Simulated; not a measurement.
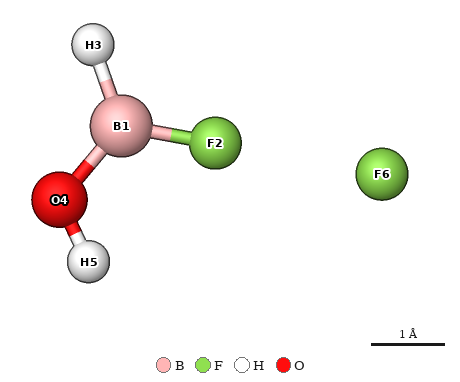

Starting structure of BH₂OF₂ (multiplicity 2). A ball-and-stick model, seen face on.

The run was meant to prepare an end point of a later path (reaction) calculation, from a guessed geometry; whether the relaxed structure still is that end point isn't judged here.

The calculation used UHF/def2-SVP.

Input
```yaml
crystal:
  periodic: [false, false, false]
  atoms:
    - { symbol: B, position_ang: [0.030134, -0.067839, -0.133776] }
    - { symbol: F, position_ang: [0.014378, -0.117651, 1.188895] }
    - { symbol: H, position_ang: [1.041218, 0.211792, -0.699193] }
    - { symbol: O, position_ang: [-1.08406, -0.330877, -0.818114] }
    - { symbol: H, position_ang: [-1.838414, -0.542848, -0.287268] }
    - { symbol: F, position_ang: [-0.084657, 0.000722, 3.532955] }
magnetization:
  spin_polarized: true
  initial_magnetization: 1
basis:
  gaussian: { orbitals: def2-SVP }
hamiltonian:
  xc: hf
relax:
  f_tol: 0.03
  max_steps: 50
```

Launched with:
```bash
dft run input.yaml --threads 1 --pin off --max-ram 2048MiB --backend cpu --events-out ev --progress --plain --runs-dir out
```

**Where does the relaxation end?**

After 4 accepted moves (5 points after the start) the energy has fallen by 3.92 kJ/mol. The largest force component goes from 0.27 to 0.017 eV/Å. The line search rejected the trial step at point 3 of the run, counted from 0. The largest move after the best rigid fit is that of F6, 0.34 Å. Largest moves by element: F 0.34 Å, H 0.10 Å, B 0.08 Å, O 0.05 Å. Cost: 14 s on 1 thread of Arm Neoverse V1 (shared host), peak memory 0.13 GiB.

The structure at the end:

```xyz
6

B     0.0355   -0.0692   -0.2129
F     0.0533   -0.1143    1.1111
H     1.0333    0.2071   -0.8015
O    -1.0960   -0.3332   -0.8672
H    -1.8367   -0.5424   -0.3163
F    -0.1108    0.0052    3.8703
```

The end point in the same view:

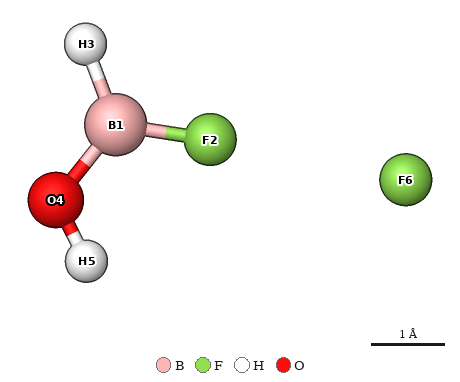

Limits of the set-up: the start holds two separate molecules, 2.3 Å apart at their closest, whose relative position is a soft coordinate and is computed without a dispersion correction; Hartree-Fock leaves out electron correlation.
